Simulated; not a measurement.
BF3H5NSi

The calculation's input:

```
crystal:
  periodic: [false, false, false]
  atoms:
    - {symbol: F, position_ang: [-1.587373, -1.500868, 0.055003]}
    - {symbol: B, position_ang: [-0.221757, -1.445079, -0.019553]}
    - {symbol: F, position_ang: [0.392666, -1.381104, 1.212221]}
    - {symbol: F, position_ang: [0.333096, -2.365582, -0.863177]}
    - {symbol: N, position_ang: [0.099678, 0.046373, -0.711436]}
    - {symbol: Si, position_ang: [0.159359, 1.356711, 0.535825]}
    - {symbol: H, position_ang: [-0.619106, 0.208456, -1.412318]}
    - {symbol: H, position_ang: [0.982064, -0.036738, -1.210853]}
    - {symbol: H, position_ang: [1.466582, 1.249273, 1.208755]}
    - {symbol: H, position_ang: [0.059517, 2.642234, -0.199499]}
    - {symbol: H, position_ang: [-0.999326, 1.169222, 1.425433]}
basis:
  gaussian: {orbitals: def2-TZVPP}
hamiltonian: {xc: pbe0, dispersion: d4}
output: {orbitals: {seedname: orbitals}}
```

Run with:

```sh
dft run in.yaml --threads 4 --pin off --events-out ev --progress --plain --max-ram 10444MiB
```

Geometry: PBE0-D4/def2-TZVP.

These are results of RKS PBE0-D4/def2-TZVPP, not measurements.

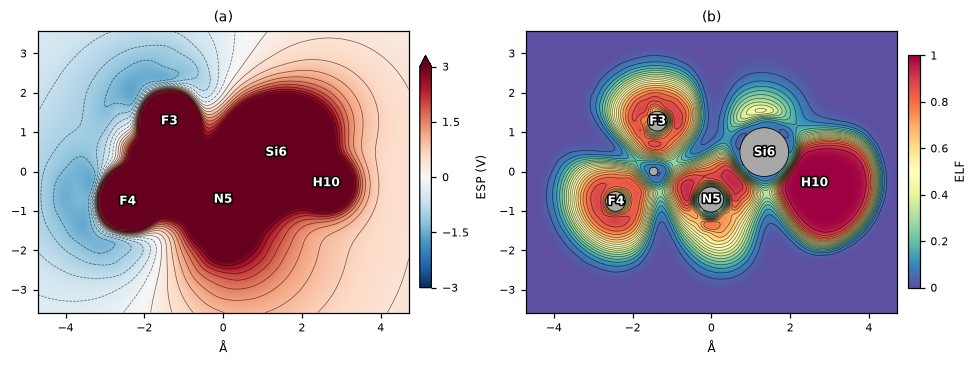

Figure 1. (a) molecular electrostatic potential; (b) electron localisation function on the plane of atoms N5, Si6 and H10. Grey discs cover the atomic cores in the ELF map.

Question: Interpret the plot.

Answer:
- The plane passes through F, N, Si and H nuclei.
- Si–N (1.81 Å): the ELF peaks at about 0.95 between the atoms, as expected for a shared but strongly polarised pair.
- Si–H (1.48 Å): the ELF climbs to about 1 towards the hydrogen, as it does in any bond to H.
- The ELF also peaks beside F4 and F3, away from the bonds: lone-pair regions.
- In this plane, outside the dense part of the molecule, the potential is most negative (−1.6 V) near F3.

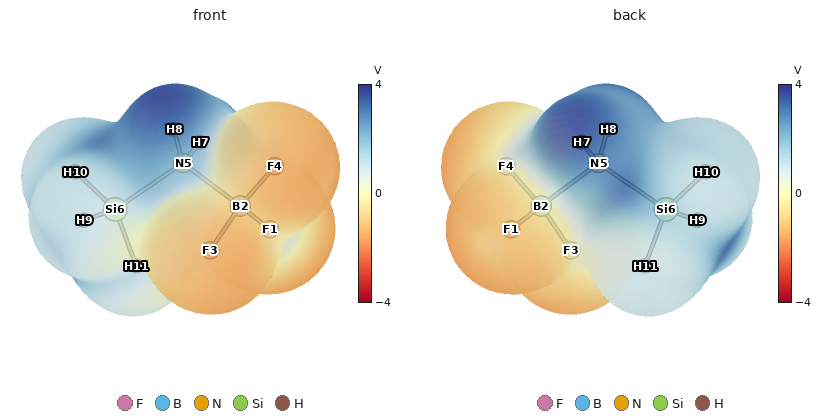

Figure 2. The electrostatic potential painted on the density surface at 0.004 e/bohr³, seen from the front and from behind; the colour scale runs from red (negative) to blue (positive).

Question: Where is the surface potential most negative and most positive?

Answer: The most negative region (about −1.6 V) lies over F1 and F4, the most positive (about +3.8 V) over H7 and H8.

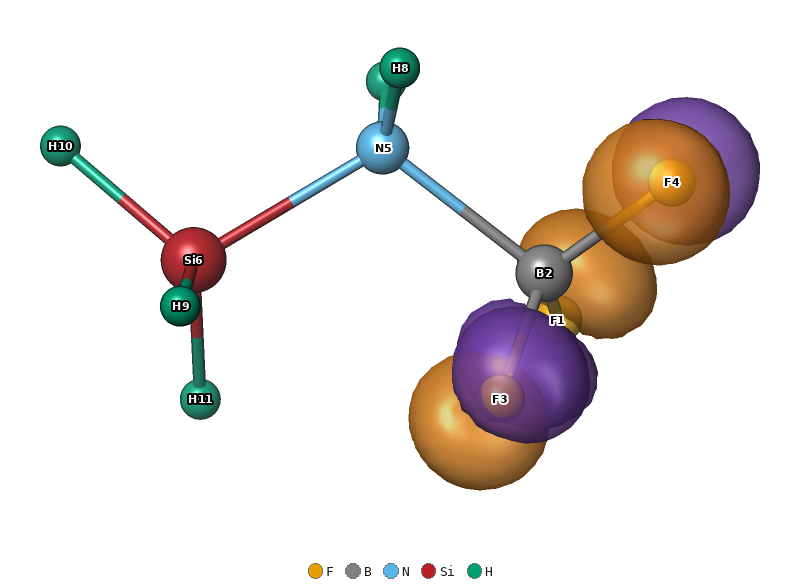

Figure 3. The HOMO−1 at ±0.2 Å⁻³ᐟ² (orange and purple are the two phases), seen across its widest extent.

Question: Describe this orbital and give its energy.

Answer: It lies mainly on F1 (about 35 %), F4 (about 35 %) and F3 (about 30 %); largely a combination of lone pairs on F1, F4 and F3. Its energy is −10.28 eV.

Time and hardware: a run of the PBE0-D4/def2-TZVPP single point behind this (11 atoms in its input) took 4 s on 4 threads of Arm Neoverse V1. The host was shared with other jobs. The program was a development build.
